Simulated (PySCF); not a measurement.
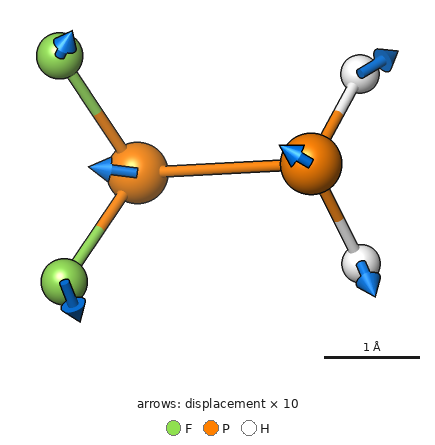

A relaxation of PF2PH2. The starting structure is drawn; blue arrows show the displacements, magnified 10 times. The two geometries are superimposed by the best rigid fit.

The picture is a ball-and-stick view, seen face on.

The start comes from GFN2-xTB. Its atoms were then displaced at random by about 0.01 Å.

The calculation used PySCF, PBE0-D3(BJ)/def2-SVP geometry optimisation, gas phase. 

What happened in the run?

After 7 geometry steps the energy has fallen by 2.38 kcal/mol. An H atom moves most after the best rigid fit: 0.058 Å. By element the largest moves are H 0.058 Å, F 0.054 Å, P 0.054 Å. Among the contacts that change: H–P 1.376 → 1.432 Å, P–P 2.223 → 2.239 Å, F–P 1.627 → 1.614 Å. Among the angles between lasting bonds that change: F–P–F 94.5° → 99.0°, F–P–P 98.5° → 96.2°, P–P–H 89.1° → 91.2°.

Run time: the PBE0-D3(BJ)/def2-SVP geometry optimisation behind this (6 atoms in its input) needed 12 s of wall time on one thread of Arm Neoverse V1, with a peak memory of 0.37 GiB. The host was shared with other jobs.
